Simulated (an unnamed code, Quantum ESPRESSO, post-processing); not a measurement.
# Thickness dependence of 1T-CdBr2, part 3 of 7

Wanted: polarisability and band edges of 1T-CdBr2, layer by layer.

Quantum ESPRESSO 7.5; plane-wave DFT, PBE, GBRV ultrasoft pseudopotentials; geometry by the unnamed code with PAW datasets.

So far. Step 3 (SCF with pw.x, 1 layer: no field): The run needed 10 iterations to bring the estimated error under 1e-09 Ry; the largest force on any atom, held or free, is 0.03 eV/Å. Step 6 (Potential by pp.x, 1 layer): The slope in the vacuum is 0.100 eV/Å for an applied 0.10 V/Å, as it should be.

## (7) Band structure, 1 layer: no field

A bands run reads the converged density and follows the path given under K_POINTS.

Input file n1.f0.bands.in:

```
&control
  prefix = 'n1.f0.bands'
  outdir = './out'
  pseudo_dir = './pseudo'
  calculation = 'bands'
  tefield = .true.
  dipfield = .true.
/
&system
  ibrav = 0
  nat = 3
  ntyp = 2
  ecutwfc = 40
  ecutrho = 200
  occupations = 'smearing'
  smearing = 'fd'
  degauss = 0.004
  edir = 3
  emaxpos = 0.97
  eopreg = 0.04
  eamp = 0.0
  nbnd = 17
/
&electrons
  conv_thr = 1e-07
  mixing_beta = 0.4
  electron_maxstep = 120
  mixing_mode = 'local-TF'
/
ATOMIC_SPECIES
  Br  79.9040  br_pbe_v1.4.uspp.F.UPF
  Cd  112.4140  cd_pbe_v1.uspp.F.UPF
CELL_PARAMETERS angstrom
  4.06890705387935 -0.00000000000000 -0.00000000000000
  -2.03445352693967 3.52377687429721 0.00000000000000
  -0.00000000000000 -0.00000000000000 19.16897272150000
ATOMIC_POSITIONS crystal
  Br  0.666666666667 0.333333333333 0.418432446551
  Cd  -0.000000000000 -0.000000000000 0.499999994036
  Br  0.333333333333 0.666666666667 0.581567559413
K_POINTS crystal_b
4
  0.0000000000 0.0000000000 0.0000000000 12
  0.5000000000 0.0000000000 0.0000000000 12
  0.3333333333 0.3333333333 0.0000000000 12
  0.0000000000 0.0000000000 0.0000000000 1
```

Run with:

```
$ cp -r out/n1.f0.save out/n1.f0.bands.save
$ cp out/n1.f0.xml out/n1.f0.bands.xml
$ OMP_NUM_THREADS=1 mpirun -n 4 pw.x -nk 4 -in n1.f0.bands.in > n1.f0.bands.out
```

What it wrote:

```text
[banner, memory and clock lines left out]
Program PWSCF v.7.5 starts

          URL

     Presently no symmetry can be used with electric field

     Atomic positions and unit cell read from directory:
     ./out/n1.f0.bands.save/

     G-vector sticks info

     bravais-lattice index     =            0
     lattice parameter (alat)  =       7.6891  a.u.
     unit-cell volume          =    1854.7339 (a.u.)^3
     number of atoms/cell      =            3
     number of atomic types    =            2
     number of electrons       =        26.00
     number of Kohn-Sham states=           17
     kinetic-energy cutoff     =      40.0000  Ry
     charge density cutoff     =     200.0000  Ry
     Exchange-correlation= SLA  PW   PBE  PBE
                           (   1   4   3   4   0   0   0)

     celldm(1)=   7.689120  celldm(2)=   0.000000  celldm(3)=   0.000000
     celldm(4)=   0.000000  celldm(5)=   0.000000  celldm(6)=   0.000000

     crystal axes: (cart. coord. in units of alat)
               a(1) = (   1.000000  -0.000000  -0.000000 )
               a(2) = (  -0.500000   0.866025   0.000000 )
               a(3) = (  -0.000000  -0.000000   4.711086 )

     reciprocal axes: (cart. coord. in units 2 pi/alat)
               b(1) = (  1.000000  0.577350  0.000000 )
               b(2) = (  0.000000  1.154701  0.000000 )
               b(3) = (  0.000000  0.000000  0.212265 )

     PseudoPot. # 1 for Br read from file:
     ./pseudo/br_pbe_v1.4.uspp.F.UPF
     Pseudo is Ultrasoft + core correction, Zval =  7.0
     Generated by new atomic code, or converted to UPF format
     Using radial grid of  879 points,  6 beta functions with:
                l(1) =   0
                l(2) =   0
                l(3) =   1
                l(4) =   1
                l(5) =   2
                l(6) =   2
     Q(r) pseudized with  8 coefficients,  rinner =    1.100   1.100   1.100
                                                       1.100   1.100

     PseudoPot. # 2 for Cd read from file:
     ./pseudo/cd_pbe_v1.uspp.F.UPF
     Pseudo is Ultrasoft + core correction, Zval = 12.0
     Generated by new atomic code, or converted to UPF format
     Using radial grid of  889 points,  6 beta functions with:
                l(1) =   0
                l(2) =   0
                l(3) =   1
                l(4) =   1
                l(5) =   2
                l(6) =   2
     Q(r) pseudized with  6 coefficients,  rinner =    1.000   1.000   1.000
                                                       1.000   1.000

     atomic species   valence    mass     pseudopotential
     Br                7.00    79.90400     Br( 1.00)
     Cd               12.00   112.41400     Cd( 1.00)

     No symmetry found

   Cartesian axes

     site n.     atom                  positions (alat units)
         1        Br     tau(   1) = (   0.5000000   0.2886751   1.9712714  )
         2        Cd     tau(   2) = (   0.0000000   0.0000000   2.3555432  )
         3        Br     tau(   3) = (  -0.0000000   0.5773503   2.7398150  )

     number of k points=    37  Fermi-Dirac smearing, width (Ry)=  0.0040
                       cart. coord. in units 2pi/alat
        k(    1) = (   0.0000000   0.0000000   0.0000000), wk =   0.0540541
        k(    2) = (   0.0416667   0.0240563   0.0000000), wk =   0.0540541
        k(    3) = (   0.0833333   0.0481125   0.0000000), wk =   0.0540541
        k(    4) = (   0.1250000   0.0721688   0.0000000), wk =   0.0540541
        k(    5) = (   0.1666667   0.0962250   0.0000000), wk =   0.0540541
        k(    6) = (   0.2083333   0.1202813   0.0000000), wk =   0.0540541
        k(    7) = (   0.2500000   0.1443376   0.0000000), wk =   0.0540541
        k(    8) = (   0.2916667   0.1683938   0.0000000), wk =   0.0540541
        k(    9) = (   0.3333333   0.1924501   0.0000000), wk =   0.0540541
        k(   10) = (   0.3750000   0.2165064   0.0000000), wk =   0.0540541
        k(   11) = (   0.4166667   0.2405626   0.0000000), wk =   0.0540541
        k(   12) = (   0.4583333   0.2646189   0.0000000), wk =   0.0540541
        k(   13) = (   0.5000000   0.2886751   0.0000000), wk =   0.0540541
        k(   14) = (   0.4861111   0.3127314   0.0000000), wk =   0.0540541
        k(   15) = (   0.4722222   0.3367877   0.0000000), wk =   0.0540541
        k(   16) = (   0.4583333   0.3608439   0.0000000), wk =   0.0540541
        k(   17) = (   0.4444444   0.3849002   0.0000000), wk =   0.0540541
        k(   18) = (   0.4305556   0.4089564   0.0000000), wk =   0.0540541
        k(   19) = (   0.4166667   0.4330127   0.0000000), wk =   0.0540541
        k(   20) = (   0.4027778   0.4570690   0.0000000), wk =   0.0540541
        k(   21) = (   0.3888889   0.4811252   0.0000000), wk =   0.0540541
        k(   22) = (   0.3750000   0.5051815   0.0000000), wk =   0.0540541
        k(   23) = (   0.3611111   0.5292377   0.0000000), wk =   0.0540541
        k(   24) = (   0.3472222   0.5532940   0.0000000), wk =   0.0540541
        k(   25) = (   0.3333333   0.5773503   0.0000000), wk =   0.0540541
        k(   26) = (   0.3055556   0.5292377   0.0000000), wk =   0.0540541
        k(   27) = (   0.2777778   0.4811252   0.0000000), wk =   0.0540541
        k(   28) = (   0.2500000   0.4330127   0.0000000), wk =   0.0540541
        k(   29) = (   0.2222222   0.3849002   0.0000000), wk =   0.0540541
        k(   30) = (   0.1944444   0.3367877   0.0000000), wk =   0.0540541
        k(   31) = (   0.1666667   0.2886751   0.0000000), wk =   0.0540541
        k(   32) = (   0.1388889   0.2405626   0.0000000), wk =   0.0540541
        k(   33) = (   0.1111111   0.1924501   0.0000000), wk =   0.0540541
        k(   34) = (   0.0833333   0.1443376   0.0000000), wk =   0.0540541
        k(   35) = (   0.0555556   0.0962250   0.0000000), wk =   0.0540541
        k(   36) = (   0.0277778   0.0481125   0.0000000), wk =   0.0540541
        k(   37) = (   0.0000000   0.0000000   0.0000000), wk =   0.0540541

     Dense  grid:    88627 G-vectors     FFT dimensions: (  36,  36, 180)

     Smooth grid:    63517 G-vectors     FFT dimensions: (  32,  32, 150)

     Check: negative core charge=   -0.000001

     The potential is recalculated from file :
     ./out/n1.f0.bands.save/charge-density

     negative rho (up, down):  2.154E-02 0.000E+00

     Adding external electric field

     Computed dipole along edir(3) :
        Dipole               -0.0000 Ry au,         -0.0001 Debye
        Dipole field         -0.0000 Ry au,

        Potential amp.        0.0000 Ry
        Total length         34.7751 bohr

     Starting wfcs are   17 randomized atomic wfcs

     Band Structure Calculation
[...]
-4.5368  -4.3912  -4.3540  -3.9939  -3.9522  -0.6818   1.4723   2.8280
     2.9982

          k = 0.0833 0.0481 0.0000 (  7961 PWs)   bands (ev):

   -17.3833 -16.9975 -10.7248 -10.7194 -10.5848 -10.4705 -10.4666  -6.7768
    -4.5631  -4.4987  -4.4053  -4.1116  -3.9528  -0.5340   1.6599   2.8571
     3.0513

          k = 0.1250 0.0722 0.0000 (  7947 PWs)   bands (ev):

   -17.3550 -16.9922 -10.7152 -10.7026 -10.5723 -10.4751 -10.4659  -6.7898
    -4.7711  -4.4834  -4.4782  -4.2841  -3.9561  -0.3312   1.9218   2.8810
     3.1388

          k = 0.1667 0.0962 0.0000 (  7927 PWs)   bands (ev):

   -17.3175 -16.9855 -10.7039 -10.6807 -10.5557 -10.4807 -10.4635  -6.8131
    -5.0211  -4.5804  -4.5020  -4.4207  -3.9631  -0.1217   2.1605   2.9144
     3.2603

          k = 0.2083 0.1203 0.0000 (  7915 PWs)   bands (ev):

   -17.2729 -16.9780 -10.6928 -10.6562 -10.5350 -10.4864 -10.4584  -6.8504
    -5.2820  -4.6921  -4.6884  -4.3815  -3.9734   0.0449   2.2455   3.0873
     3.4139

          k = 0.2500 0.1443 0.0000 (  7887 PWs)   bands (ev):

   -17.2236 -16.9705 -10.6834 -10.6331 -10.5100 -10.4905 -10.4496  -6.9038
    -5.5392  -4.8627  -4.7998  -4.3324  -3.9861   0.1306   2.2313   3.3710
     3.5888

          k = 0.2917 0.1684 0.0000 (  7897 PWs)   bands (ev):

   -17.1725 -16.9638 -10.6770 -10.6162 -10.4917 -10.4801 -10.4374  -6.9712
    -5.7823  -4.9921  -4.9076  -4.2849  -3.9997   0.1270   2.2227   3.6654
     3.7636

          k = 0.3333 0.1925 0.0000 (  7932 PWs)   bands (ev):

   -17.1226 -16.9589 -10.6735 -10.6082 -10.4891 -10.4462 -10.4231  -7.0459
    -6.0015  -5.0773  -5.0053  -4.2433  -4.0129   0.0602   2.2308   3.9134
     3.9626

          k = 0.3750 0.2165 0.0000 (  7932 PWs)   bands (ev):

   -17.0767 -16.9570 -10.6722 -10.6076 -10.4843 -10.4119 -10.4085  -7.1179
    -6.1865  -5.1254  -5.0874  -4.2102  -4.0245  -0.0312   2.2386   4.0278
     4.2600

          k = 0.4167 0.2406 0.0000 (  7932 PWs)   bands (ev):

   -17.0371 -16.9594 -10.6721 -10.6105 -10.4794 -10.3962 -10.3822  -7.1771
    -6.3275  -5.1495  -5.1479  -4.1871  -4.0335  -0.1158   2.2388   4.1142
     4.4293

          k = 0.4583 0.2646 0.0000 (  7938 PWs)   bands (ev):

   -17.0055 -16.9674 -10.6725 -10.6136 -10.4760 -10.3879 -10.3620  -7.2156
    -6.4160  -5.1881  -5.1560  -4.1737  -4.0392  -0.1734   2.2349   4.1923
     4.3703

          k = 0.5000 0.2887 0.0000 (  7918 PWs)   bands (ev):

   -16.9829 -16.9820 -10.6727 -10.6148 -10.4748 -10.3849 -10.3548  -7.2290
    -6.4461  -5.2012  -5.1578  -4.1694  -4.0411  -0.1937   2.2327   4.2758
     4.2784

          k = 0.4861 0.3127 0.0000 (  7926 PWs)   bands (ev):

   -16.9823 -16.9817 -10.6715 -10.6134 -10.4748 -10.3858 -10.3558  -7.2275
    -6.4412  -5.2153  -5.1588  -4.1680  -4.0518  -0.1808   2.2552   4.2831
     4.2859

          k = 0.4722 0.3368 0.0000 (  7908 PWs)   bands (ev):

   -16.9808 -16.9806 -10.6679 -10.6094 -10.4747 -10.3882 -10.3588  -7.2231
    -6.4264  -5.2558  -5.1624  -4.1645  -4.0824  -0.1433   2.3213   4.3039
     4.3051

          k = 0.4583 0.3608 0.0000 (  7918 PWs)   bands (ev):

   -16.9793 -16.9780 -10.6621 -10.6028 -10.4747 -10.3923 -10.3638  -7.2158
    -6.4021  -5.3185  -5.1703  -4.1605  -4.1285  -0.0852   2.4265   4.3070
     4.3417

          k = 0.4444 0.3849 0.0000 (  7924 PWs)   bands (ev):

   -16.9774 -16.9745 -10.6541 -10.5940 -10.4747 -10.3977 -10.3704  -7.2062
    -6.3685  -5.3976  -5.1851  -4.1834  -4.1579  -0.0123   2.5642   4.2434
     4.3930

          k = 0.4306 0.4090 0.0000 (  7924 PWs)   bands (ev):

   -16.9749 -16.9704 -10.6441 -10.5834 -10.4748 -10.4042 -10.3787  -7.1946
    -6.3262  -5.4867  -5.2103  -4.2391  -4.1583   0.0683   2.7253   4.1295
     4.4590

          k = 0.4167 0.4330 0.0000 (  7930 PWs)   bands (ev):

   -16.9722 -16.9659 -10.6324 -10.5716 -10.4751 -10.4117 -10.3881  -7.1817
    -6.2760  -5.5796  -5.2492  -4.2874  -4.1626   0.1493   2.8995   4.0085
     4.5389

          k = 0.4028 0.4571 0.0000 (  7926 PWs)   bands (ev):

   -16.9691 -16.9615 -10.6192 -10.5596 -10.4754 -10.4199 -10.3981  -7.1684
    -6.2189  -5.6705  -5.3033  -4.3219  -4.1714   0.2240   3.0750   3.8977
     4.6309

          k = 0.3889 0.4811 0.0000 (  7926 PWs)   bands (ev):

   -16.9658 -16.9575 -10.6049 -10.5486 -10.4753 -10.4283 -10.4083  -7.1558
    -6.1562  -5.7542  -5.3709  -4.3398  -4.1849   0.2871   3.2396   3.8038
     4.7303

          k = 0.3750 0.5052 0.0000 (  7914 PWs)   bands (ev):

   -16.9625 -16.9543 -10.5902 -10.5408 -10.4739 -10.4368 -10.4177  -7.1449
    -6.0903  -5.8262  -5.4464  -4.3414  -4.2030   0.3353   3.3821   3.7293
     4.8282

          k = 0.3611 0.5292 0.0000 (  7926 PWs)   bands (ev):

   -16.9593 -16.9522 -10.5757 -10.5383 -10.4699 -10.4447 -10.4258  -7.1367
    -6.0254  -5.8829  -5.5210  -4.3297  -4.2254   0.3677   3.4934   3.6739
     4.9112

          k = 0.3472 0.5533 0.0000 (  7934 PWs)   bands (ev):

   -16.9562 -16.9518 -10.5621 -10.5419 -10.4635 -10.4518 -10.4317  -7.1319
    -5.9705  -5.9217  -5.5808  -4.3081  -4.2514   0.3851   3.5688   3.6348
     4.9658

          k = 0.3333 0.5774 0.0000 (  7926 PWs)   bands (ev):

   -16.9534 -16.9533 -10.5504 -10.5504 -10.4573 -10.4573 -10.4342  -7.1305
    -5.9416  -5.9416  -5.6053  -4.2803  -4.2802   0.3903   3.6080   3.6080
     4.9844

          k = 0.3056 0.5292 0.0000 (  7910 PWs)   bands (ev):

   -16.9637 -16.9489 -10.5750 -10.5364 -10.4623 -10.4572 -10.4247  -7.1335
    -5.9789  -5.9264  -5.5183  -4.3420  -4.2175   0.3767   3.5701   3.5981
     4.9180

          k = 0.2778 0.4811 0.0000 (  7922 PWs)   bands (ev):

   -16.9854 -16.9466 -10.6016 -10.5352 -10.4651 -10.4620 -10.4125  -7.1331
    -6.0313  -5.8527  -5.3485  -4.3988  -4.1609   0.3524   3.5162   3.5201
     4.7694

          k = 0.2500 0.4330 0.0000 (  7942 PWs)   bands (ev):

   -17.0190 -16.9469 -10.6250 -10.5411 -10.4749 -10.4647 -10.4079  -7.1162
    -6.0255  -5.7442  -5.1622  -4.4354  -4.1237   0.3338   3.4099   3.4228
     4.5985

          k = 0.2222 0.3849 0.0000 (  7924 PWs)   bands (ev):

   -17.0637 -16.9499 -10.6437 -10.5514 -10.4861 -10.4736 -10.4121  -7.0769
    -5.9440  -5.6227  -4.9795  -4.4365  -4.1128   0.3250   3.2418   3.3254
     4.3977

          k = 0.1944 0.3368 0.0000 (  7922 PWs)   bands (ev):

   -17.1171 -16.9554 -10.6584 -10.5686 -10.4983 -10.4838 -10.4236  -7.0179
    -5.7865  -5.4990  -4.8111  -4.3938  -4.1290   0.3157   3.0433   3.2149
     4.1327

          k = 0.1667 0.2887 0.0000 (  7898 PWs)   bands (ev):

   -17.1755 -16.9629 -10.6711 -10.5955 -10.5119 -10.4888 -10.4387  -6.9492
    -5.5621  -5.3679  -4.6648  -4.3131  -4.1664   0.2804   2.8728   3.0521
     3.8341

          k = 0.1389 0.2406 0.0000 (  7918 PWs)   bands (ev):

   -17.2348 -16.9717 -10.6837 -10.6288 -10.5281 -10.4878 -10.4525  -6.8839
    -5.2874  -5.2134  -4.5484  -4.2124  -4.2117   0.1849   2.7870   2.7972
     3.5653

          k = 0.1111 0.1925 0.0000 (  7921 PWs)   bands (ev):

   -17.2906 -16.9808 -10.6970 -10.6625 -10.5468 -10.4831 -10.4614  -6.8326
    -5.0240  -4.9877  -4.4766  -4.2379  -4.1125   0.0095   2.4564   2.8050
     3.3527

          k = 0.0833 0.1443 0.0000 (  7963 PWs)   bands (ev):

   -17.3386 -16.9892 -10.7104 -10.6921 -10.5658 -10.4772 -10.4655  -6.7988
    -4.8056  -4.7040  -4.4635  -4.2082  -4.0302  -0.2277   2.0820   2.8646
     3.1909

          k = 0.0556 0.0962 0.0000 (  7951 PWs)   bands (ev):

   -17.3756 -16.9960 -10.7222 -10.7147 -10.5814 -10.4717 -10.4666  -6.7800
    -4.5847  -4.5336  -4.4439  -4.1185  -3.9764  -0.4746   1.7390   2.8655
     3.0747

          k = 0.0278 0.0481 0.0000 (  7953 PWs)   bands (ev):

   -17.3989 -17.0004 -10.7304 -10.7286 -10.5916 -10.4679 -10.4666  -6.7712
    -4.5350  -4.4076  -4.3617  -4.0047  -3.9545  -0.6643   1.4942   2.8318
     3.0042

          k = 0.0000 0.0000 0.0000 (  7987 PWs)   bands (ev):

   -17.4068 -17.0020 -10.7334 -10.7334 -10.5951 -10.4666 -10.4666  -6.7688
    -4.5425  -4.3360  -4.3360  -3.9524  -3.9524  -0.7362   1.4047   2.8160
     2.9805

     XML data file, pseudopotentials, collected wavefunctions

```

This step gave:

```
dipole along the normal              : -2.08e-5 e·Å
valence top, on the run's zero       : -3.952 eV
conduction bottom, on the run's zero : -0.7362 eV
gap by band count                    : 3.216 eV
```

Band numbers count within the set of bands kept for display. The electronic bands at the labelled points (eV, zero at the highest filled level of the SCF mesh; v1 is the highest filled band, c1 the lowest empty one):

```csv
point,v4,v3,v2,v1,c1,c2,c3,c4
Γ,-0.38,-0.38,0.00,0.00,3.22,5.36,6.77,6.93
M,-1.25,-1.21,-0.22,-0.09,3.76,6.19,8.23,8.23
K,-1.99,-1.65,-0.33,-0.33,4.34,7.56,7.56,8.94
Γ,-0.38,-0.38,0.00,0.00,3.22,5.36,6.77,6.93
```

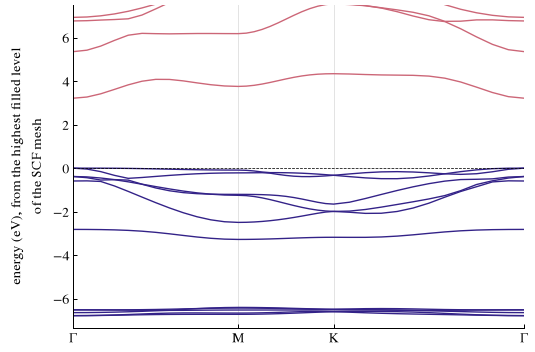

Electronic bands along the path; lines of filled and empty bands in two colours.

Along this path the valence top lies at Γ and the conduction bottom at Γ.

## (8) Polarisability from the dipole between 0 and 0.1 V/A, 1 layer

This step gave:

```
change of slope in the vacuum : 0.10000 eV/Å
polarisability a cell         : 5.223 Å³
sheet polarisability 4πα/A    : 4.577 Å
```

The change of the potential energy, second field less first by z:

```csv
z (Å),"change of the potential energy, second field less first (eV)"
0,-0.364
1,-0.629
2,-0.529
3,-0.429
4,-0.329
5,-0.229
6,-0.132
7,-0.0543
8,-0.0244
9,-0.0122
10,0.00919
11,0.0221
12,0.0461
13,0.118
14,0.214
15,0.313
16,0.413
17,0.513
18,0.613
19,-0.0596
```

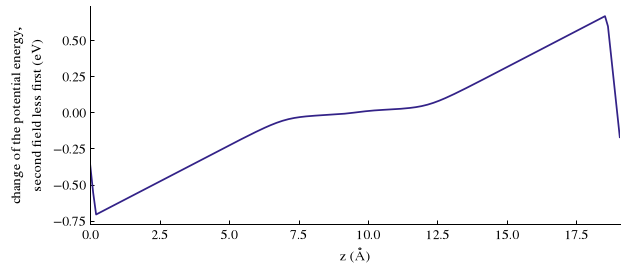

Change of the potential energy, second field less first, plotted against z.

(Continued in part 4 of 7.)

[Logs are printed without paths, hosts, clocks, repeated set-up lines and the standing remarks that a program may print on its own settings, such as how far it seeks lower states.]

[Hosts, paths, dates, database ids (printed as entryN), source tags and the programs' standing remarks are cut or masked in the printed files.]

[Maps of the electrostatic potential energy from the unnamed code leave out the sawtooth potential of an applied field or a dipole correction, so their vacuum need not be flat; planar profiles and work functions include it.]
